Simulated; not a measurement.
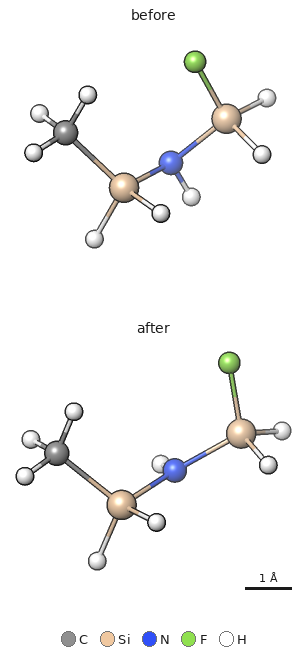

The structure of CH8FNSi2 (coarse preliminary run) before (top) and after (bottom) a relaxation, at one scale.

A ball-and-stick model, seen at a tilt.

The start comes from a force field.

The calculation used an electronic-structure code, RKS PBE-D4/def2-SVP. (force threshold 0.03 eV/Å; at most 200 steps)

### What changed between the two?

Over 16 geometry steps the energy falls by 80.8 kJ/mol. The largest force component goes from 3.8 to 0.016 eV/Å. The atom that moves furthest after the best rigid fit is an H atom (1.25 Å). By element the largest moves are H 1.25 Å, F 0.85 Å, Si 0.33 Å, C 0.26 Å, N 0.25 Å. Near-neighbour distances that change, for instance: Si–Si 2.769 → 3.140 Å, N–Si 1.645 → 1.767 Å, H–Si 1.460 → 1.507 Å, F–Si 1.603 → 1.646 Å. Among the angles between lasting bonds that change: Si–N–Si 111.3° → 127.7°, Si–N–H 107.2° → 115.4°, N–Si–H 103.2° → 108.7°.

Run time: the run behind this (13 atoms in its input) needed 26 s of wall time on 4 threads of Arm Neoverse V1. Launch command: `dft run in.yaml --threads 4 --pin off --events-out ev --progress --plain --max-ram 10444MiB`. The host was shared, so the time is rough. The program was a development build.
